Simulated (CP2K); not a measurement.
# AlClF2 (SMILES [F][Al]([F])[Cl]): revPBE-D3(BJ)/TZV2P-MOLOPT-PBE-GTH (core potential)

Aim: the vertical singlet–triplet gap of AlClF2 at revPBE-D3(BJ)/TZV2P-MOLOPT-PBE-GTH (core potential), from 2 runs. 

The calculation is run with CP2K 2026.2.

## (1) The structure to begin with

AlClF2 has 4 atoms, charge 0, and is taken as a singlet. As SMILES, `[F][Al]([F])[Cl]`. The shape is that of a PBE0-D4/def2-TZVP optimisation.

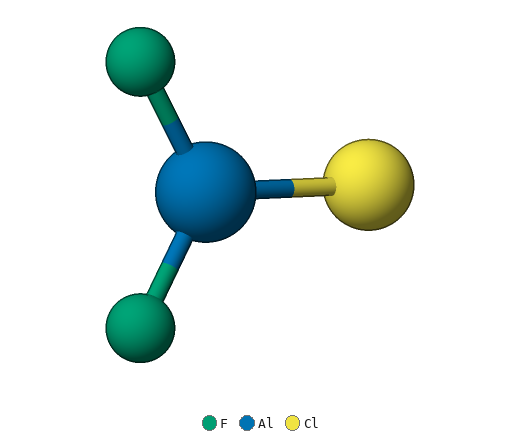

Viewed from a chosen angle; fluorine teal, aluminium blue, chlorine yellow.

## (2) The energy at revPBE-D3(BJ)/TZV2P-MOLOPT-PBE-GTH (core potential)

qs.inp

```
&force_eval
 method Quickstep
 &dft
  basis_set_file_name BASIS_MOLOPT_UZH
  potential_file_name POTENTIAL_UZH
  &qs
   method GPW
   eps_default 1.0E-10
  &end qs
  &mgrid
   cutoff 400
   rel_cutoff 50
   ngrids 4
  &end mgrid
  &poisson
   periodic NONE
   poisson_solver MULTIPOLE
  &end poisson
  &scf
   scf_guess ATOMIC
   eps_scf 1.0E-06
   max_scf 50
   &ot
    minimizer DIIS
    preconditioner FULL_ALL
   &end ot
   &outer_scf
    eps_scf 1.0E-06
    max_scf 5
   &end outer_scf
  &end scf
  &xc
   &xc_functional
    &pbe
     parametrization REVPBE
    &end pbe
   &end xc_functional
   &vdw_potential
    potential_type PAIR_POTENTIAL
    &pair_potential
     type DFTD3(BJ)
     parameter_file_name dftd3.dat
     reference_functional revPBE
     r_cutoff 15
    &end pair_potential
   &end vdw_potential
  &end xc
  &print
   &moments
    periodic F
    reference COM
    max_moment 1
   &end moments
   &mo_cubes
    nlumo 5
    nhomo -1
    write_cube F
   &end mo_cubes
   &hirshfeld OFF
   &end hirshfeld
  &end print
 &end dft
 &subsys
  &cell
   abc 9.3 9.6 9.2
   periodic NONE
  &end cell
  &coord
   F      0.997200     0.721760     1.149640
   Al     0.069280    -0.050750     0.053570
   F      0.273490    -1.653820    -0.164660
   Cl    -1.339980     0.982810    -1.038560
  &end coord
  &topology
   &center_coordinates
   &end center_coordinates
  &end topology
  &kind F
   basis_set TZV2P-MOLOPT-PBE-GTH-q7
   potential GTH-PBE-q7
  &end kind
  &kind Al
   basis_set TZV2P-MOLOPT-PBE-GTH-q3
   potential GTH-PBE-q3
  &end kind
  &kind Cl
   basis_set TZV2P-MOLOPT-PBE-GTH-q7
   potential GTH-PBE-q7
  &end kind
 &end subsys
&end force_eval

&global
 project qs
 run_type ENERGY
 print_level MEDIUM
&end global
```

The run is started by

```sh
OMP_NUM_THREADS=1 cp2k.psmp qs.inp > qs.out
```

Log:

```text
CP2K| version string:                                       CP2K version 2026.2
[...]
 GLOBAL| Method name                                                        CP2K
[...]
 GLOBAL| Run type                                                         ENERGY
[...]
 DFT| Spin restricted Kohn-Sham (RKS) calculation                            RKS
 DFT| Multiplicity                                                             1
[...]
 DFT| Charge                                                                   0
[...]
 FUNCTIONAL| PBE:
[...]
 QS| Method:                                                                 GPW
[...]
 QS| Density cutoff [a.u.]:                                                200.0
[...]
 QS| Relative density cutoff [a.u.]:                                        25.0
[...]
                             - Atoms:                                          4
[...]
                             - Spherical basis functions:                    116
[...]
 Number of electrons:                                                         24
[...]
     1 OT DIIS     0.15E+00    1.1     0.14609989       -64.4318069263 -6.44E+01
[...]
    23 OT DIIS     0.15E+00    1.1     0.00000095       -65.7927012706 -1.24E-10
  *** SCF run converged in    23 steps ***
[...]
  Overlap energy of the core charge distribution:               0.00000000960155
  Self energy of the core charge distribution:               -168.05000888732556
  Core Hamiltonian energy:                                     45.36646371124007
  Hartree energy:                                              70.09623254398929
  Exchange-correlation energy:                                -13.20028849999962
  Dispersion energy:                                           -0.00510014809255
  Total energy:                                               -65.79270127058682
[...]
                     Mulliken Population Analysis
 #  Atom  Element  Kind  Atomic population                           Net charge
       1     F        1          7.470225                             -0.470225
       2     Al       2          1.751331                              1.248669
       3     F        1          7.470070                             -0.470070
       4     Cl       3          7.308374                             -0.308374
 # Total charge                             24.000000                  0.000000
[...]
  Dipole moment [Debye]
    X= -0.3193444E+00 Y=  0.2469141E+00 Z= -0.2528339E+00  Total=      0.4763112
[...]
 WARNING : did not converge in ot_eigensolver
 number of iterations          299  exceeded maximum
 current gradient / target gradient   1.0797615179214356E-004  /    1.0000000000000001E-005
[...]
 HOMO - LUMO gap [eV] :    6.300070
 ENERGY| Total FORCE_EVAL ( QS ) energy [hartree]            -65.792701270586818
[...]
```

It took 29 s on 1 thread of Arm Neoverse V1, shared host; peak memory 0.74 GiB.

## (3) The triplet at the same level

qs.inp

```
&GLOBAL
   PROJECT qs
   RUN_TYPE ENERGY
   PRINT_LEVEL MEDIUM
&END GLOBAL

&FORCE_EVAL
   METHOD QUICKSTEP
   &DFT
      BASIS_SET_FILE_NAME BASIS_MOLOPT_UZH
      POTENTIAL_FILE_NAME POTENTIAL_UZH
      MULTIPLICITY 3
      UNRESTRICTED_KOHN_SHAM T
      &QS
         METHOD GPW
         EPS_DEFAULT 1.0E-10
      &END QS
      &MGRID
         CUTOFF 400
         REL_CUTOFF 50
         NGRIDS 4
      &END MGRID
      ! cluster boundary conditions
      &POISSON
         PERIODIC NONE
         POISSON_SOLVER MULTIPOLE
      &END POISSON
      &SCF
         SCF_GUESS ATOMIC
         EPS_SCF 1.0E-06
         MAX_SCF 40
         &OT
            MINIMIZER DIIS
            PRECONDITIONER FULL_SINGLE_INVERSE
         &END OT
         &OUTER_SCF
            EPS_SCF 1.0E-06
            MAX_SCF 8
         &END OUTER_SCF
      &END SCF
      ! exchange and correlation
      &XC
         &XC_FUNCTIONAL
            &PBE
               PARAMETRIZATION REVPBE
            &END PBE
         &END XC_FUNCTIONAL
         &VDW_POTENTIAL
            POTENTIAL_TYPE PAIR_POTENTIAL
            &PAIR_POTENTIAL
               TYPE DFTD3(BJ)
               PARAMETER_FILE_NAME dftd3.dat
               REFERENCE_FUNCTIONAL revPBE
               R_CUTOFF 15
            &END PAIR_POTENTIAL
         &END VDW_POTENTIAL
      &END XC
      &PRINT
         &MOMENTS
            PERIODIC F
            REFERENCE COM
            MAX_MOMENT 1
         &END MOMENTS
         &MO_CUBES
            NLUMO 3
            NHOMO -1
            WRITE_CUBE F
         &END MO_CUBES
         &HIRSHFELD OFF
         &END HIRSHFELD
      &END PRINT
   &END DFT
   &SUBSYS
      ! box in angstrom
      &CELL
         ABC 9.3 9.6 9.2
         PERIODIC NONE
      &END CELL
      &COORD
         F      0.997200     0.721760     1.149640
         Al     0.069280    -0.050750     0.053570
         F      0.273490    -1.653820    -0.164660
         Cl    -1.339980     0.982810    -1.038560
      &END COORD
      &TOPOLOGY
         &CENTER_COORDINATES
         &END CENTER_COORDINATES
      &END TOPOLOGY
      &KIND F
         BASIS_SET TZV2P-MOLOPT-PBE-GTH-q7
         POTENTIAL GTH-PBE-q7
      &END KIND
      &KIND Al
         BASIS_SET TZV2P-MOLOPT-PBE-GTH-q3
         POTENTIAL GTH-PBE-q3
      &END KIND
      &KIND Cl
         BASIS_SET TZV2P-MOLOPT-PBE-GTH-q7
         POTENTIAL GTH-PBE-q7
      &END KIND
   &END SUBSYS
&END FORCE_EVAL
```

The run is started by

```sh
OMP_NUM_THREADS=1 cp2k.psmp -i qs.inp > qs.out 2>&1
```

Log:

```text
CP2K| version string:                                       CP2K version 2026.2
[...]
 GLOBAL| Method name                                                        CP2K
[...]
 GLOBAL| Run type                                                         ENERGY
[...]
 DFT| Spin unrestricted (spin-polarized) Kohn-Sham calculation               UKS
 DFT| Multiplicity                                                             3
[...]
 DFT| Charge                                                                   0
[...]
 FUNCTIONAL| PBE:
[...]
 QS| Method:                                                                 GPW
[...]
 QS| Density cutoff [a.u.]:                                                200.0
[...]
 QS| Relative density cutoff [a.u.]:                                        25.0
[...]
                             - Atoms:                                          4
[...]
                             - Spherical basis functions:                    116
[...]
 Number of electrons:                                                         13
[...]
     1 OT DIIS     0.80E-01    1.7     0.06952973       -64.2746895961 -6.43E+01
[...]
     8 OT DIIS     0.80E-01    1.8     0.00000095       -65.5573878263 -2.09E-09
  *** SCF run converged in     8 steps ***
[...]
  Overlap energy of the core charge distribution:               0.00000000960155
  Self energy of the core charge distribution:               -168.05000888732556
  Core Hamiltonian energy:                                     45.44900541320949
  Hartree energy:                                              70.14490527364761
  Exchange-correlation energy:                                -13.09618948732632
  Dispersion energy:                                           -0.00510014809255
  Total energy:                                               -65.55738782628576
[...]
                     Mulliken Population Analysis
 #  Atom  Element  Kind  Atomic population (alpha,beta) Net charge  Spin moment
       1     F        1         3.687241     3.575438    -0.262679     0.111803
       2     Al       2         1.920002     0.710063     0.369935     1.209939
       3     F        1         3.686804     3.576138    -0.262942     0.110667
       4     Cl       3         3.705953     3.138362     0.155686     0.567591
 # Total charge and spin       13.000000    11.000000     0.000000     2.000000
[...]
  Dipole moment [Debye]
    X= -0.1829322E+01 Y=  0.1370031E+01 Z= -0.1428958E+01  Total=      2.6954267
[...]
 HOMO - LUMO gap [eV] :    0.459492
 ENERGY| Total FORCE_EVAL ( QS ) energy [hartree]            -65.557387826285762
[...]
```

It took 6.5 min on 1 thread of Arm Neoverse V1, shared host; peak memory 0.93 GiB.

## (4) Outcome

At revPBE-D3(BJ)/TZV2P-MOLOPT-PBE-GTH (core potential):

```
                                        quantity          value
                           singlet: total energy   -65.79270 Eh
                          singlet: dipole moment         0.48 D
                            singlet: HOMO energy       -8.42 eV
                            singlet: LUMO energy       -2.12 eV
                          singlet: HOMO–LUMO gap        6.30 eV
                      singlet: dispersion energy  -13.39 kJ/mol
                           triplet: total energy   -65.55739 Eh
                          triplet: dipole moment         2.70 D
     triplet: HOMO energy (highest over α and β)       -2.92 eV
                      triplet: dispersion energy  -13.39 kJ/mol
                                   triplet: ⟨S²⟩          2.005
vertical energy of the triplet above the singlet       6.403 eV
```

What this shows: At this shape the triplet lies 6.40 eV (618 kJ/mol) above the singlet.
